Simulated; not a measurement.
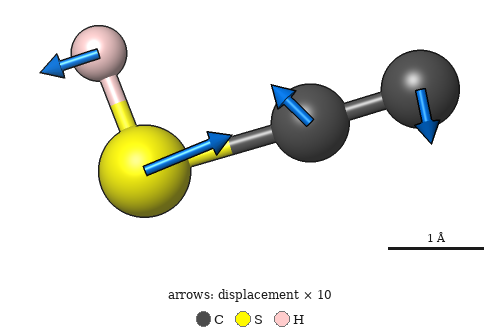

A relaxation of C₂HS (charge −1). The starting structure is drawn; blue arrows show the displacements, magnified 10 times. The two geometries are superimposed by the best rigid fit.

The picture is a ball-and-stick view, seen face on.

Computed with an electronic-structure code, RKS PBE0-D4/def2-TZVPD. Settings: force threshold 0.005 eV/Å; at most 200 steps.

Q: Which element moves most?

A: Sulfur: up to 0.10 Å, against 0.07 Å for hydrogen.

Q: What happened in the run?

A: Over 7 geometry steps the energy falls by 21.2 kJ/mol. Largest force component: 4.8 eV/Å at the start, under 0.0001 eV/Å at the end. The S atom moves most after the best rigid fit: 0.10 Å. Largest moves by element: S 0.10 Å, H 0.07 Å, C 0.06 Å. Near-neighbour distances that change, for instance: C–S 1.822 → 1.693 Å, C–C 1.215 → 1.244 Å, H–S 1.340 → 1.354 Å. Bond angles that change, for instance: C–S–H 95.5° → 101.2°, C–C–S 179.2° → 174.2°.

The PBE0-D4/def2-TZVPD relaxation behind this (4 atoms in its input) took 18 s (wall time) on 2 threads of Arm Neoverse V1. The command was `dft run in.yaml --threads 2 --pin off --events-out ev --progress --plain --max-ram 4352MiB`. The host was shared, and the program was a development build.
